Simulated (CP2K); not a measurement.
# Core excitations of thiazole at the N K edge

Thiazole (C₃H₃NS) as a free molecule: its N 1s excitations, computed by linear-response time-dependent DFT in CP2K (PBE with 45 % exact exchange, aug-cc-pVDZ basis) at a relaxed geometry; the core level is corrected by the GW2X method. Each line is drawn as a Gaussian of 0.6 eV full width. The dashed line marks the ionisation threshold.

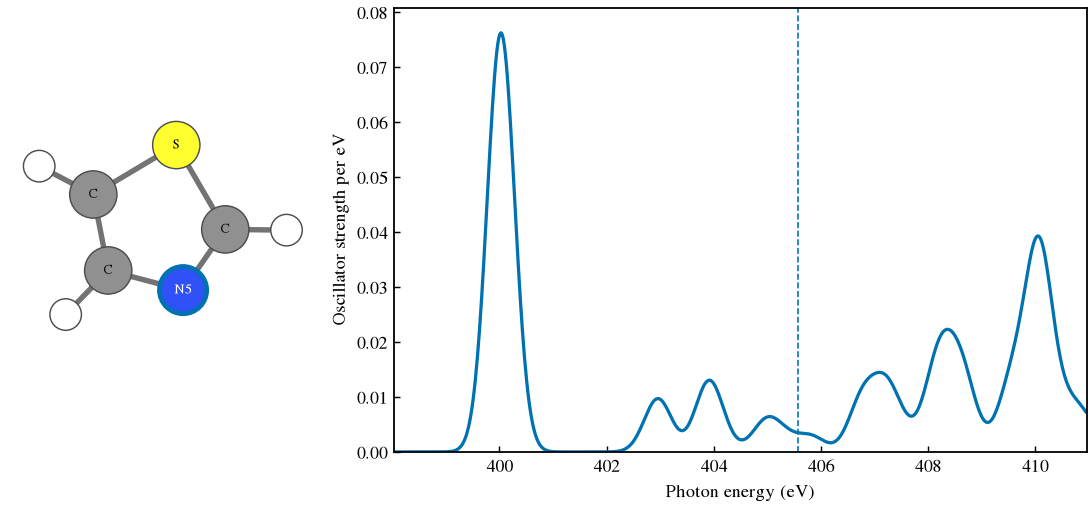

The first maximum lies at 400.0 eV, 5.6 eV below the threshold at 405.6 eV. Vibrations are left out, and the scale can be off by about 1 eV. Lines above the threshold stand for a continuum and depend on the basis set.

The run (CP2K, core-level spectrum, PBEh(45%), all-electron, C3H3NS, 8 atoms, basis aug-cc-pVDZ) took 21 s on 2 threads of Arm Neoverse V1, shared host.
